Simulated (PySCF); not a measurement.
C₇H₁₁NOSi (SMILES C/C=C(/C#N)O[SiH2]C1CC1)

```xyz
21

C    -3.1931    0.8704   -0.6310
C    -3.0383   -0.1909    0.3990
C    -1.8543   -0.6606    0.8197
C    -1.8189   -1.6749    1.8091
N    -1.7925   -2.4950    2.6104
O    -0.6800   -0.1988    0.3342
Si    0.8506   -0.6430    0.6999
C     1.8223    0.5031   -0.4170
C     3.0846   -0.0028   -1.0581
C     3.1663    0.9956    0.0427
H    -3.7758    0.4946   -1.4719
H    -2.2207    1.1999   -0.9858
H    -3.7309    1.7215   -0.2132
H    -3.9377   -0.6052    0.8307
H     1.1191   -0.4184    2.1231
H     1.0553   -2.0591    0.3832
H     1.2516    1.2062   -1.0123
H     3.3154    0.3182   -2.0633
H     3.3899   -1.0166   -0.8488
H     3.4523    2.0082   -0.2013
H     3.5259    0.6646    1.0051
```

Geometry: GFN2-xTB.

Computed with PBE0/pcSseg-1, SCF density, gas phase, non-relativistic in PySCF 2.14.0.

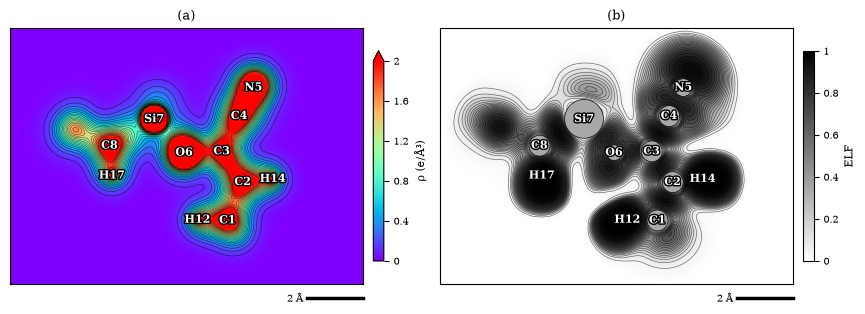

Figure 1. (a) total electron density; (b) ELF on the plane of atoms C3, O6 and Si7. Grey discs cover the atomic cores in the ELF map.

What does the map show?

Answer. The section cuts through C, N, O, Si and H sites.
C–N (1.15 Å): the density is about 3.5 e/Å³ at the midpoint; the ELF peaks at about 0.85 between the atoms (a short, multiple covalent bond).
C–C (1.34 Å): ρ is about 2.3 e/Å³ halfway; the ELF peaks at about 0.95 between the atoms (a multiple bond).
C–O (1.35 Å): ρ is about 2.3 e/Å³ halfway, with its minimum of 2 e/Å³ about 0.5 Å from C; the ELF peaks at about 0.90 between the atoms (a polar covalent bond).
Si–O (1.64 Å): the density is about 1.1 e/Å³ at the midpoint; the ELF peaks at about 0.85 between the atoms (a polar covalent bond).
C–Si (1.87 Å): the density is about 0.97 e/Å³ at the midpoint; the ELF peaks at about 0.95 between the atoms (a shared electron pair).
The ELF also peaks beside O6 and N5, away from the bonds: lone-pair regions.

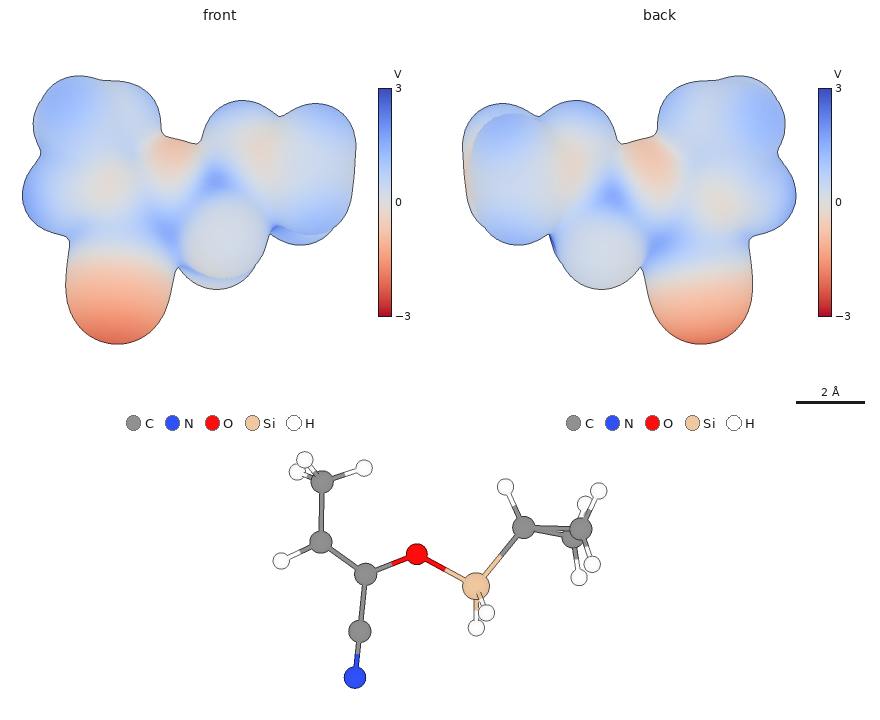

Figure 2. The electrostatic potential painted on the density surface at 0.004 e/bohr³, seen from the front and from behind; the colour scale runs from red (negative) to blue (positive). The bare structure is drawn below in the same view.

Which sites attract a positive test charge, and which a negative one?

Answer. A positive charge is drawn to the negative regions and a negative charge to the positive ones. The most negative region (about −2.0 V) lies over N5, the most positive (about +2.5 V) over Si7. N5 is a likely acceptor of a hydrogen bond.

How polar is the molecule by this calculation?

Answer. Its dipole moment is 3.87 D.

Cost: the PBE0/pcSseg-1 NMR shielding run behind this (21 atoms in its input) needed 2.1 min (wall time) on one thread of Arm Neoverse N1, with a peak memory of 1.1 GiB. The host was shared with other jobs, which can slow a run.
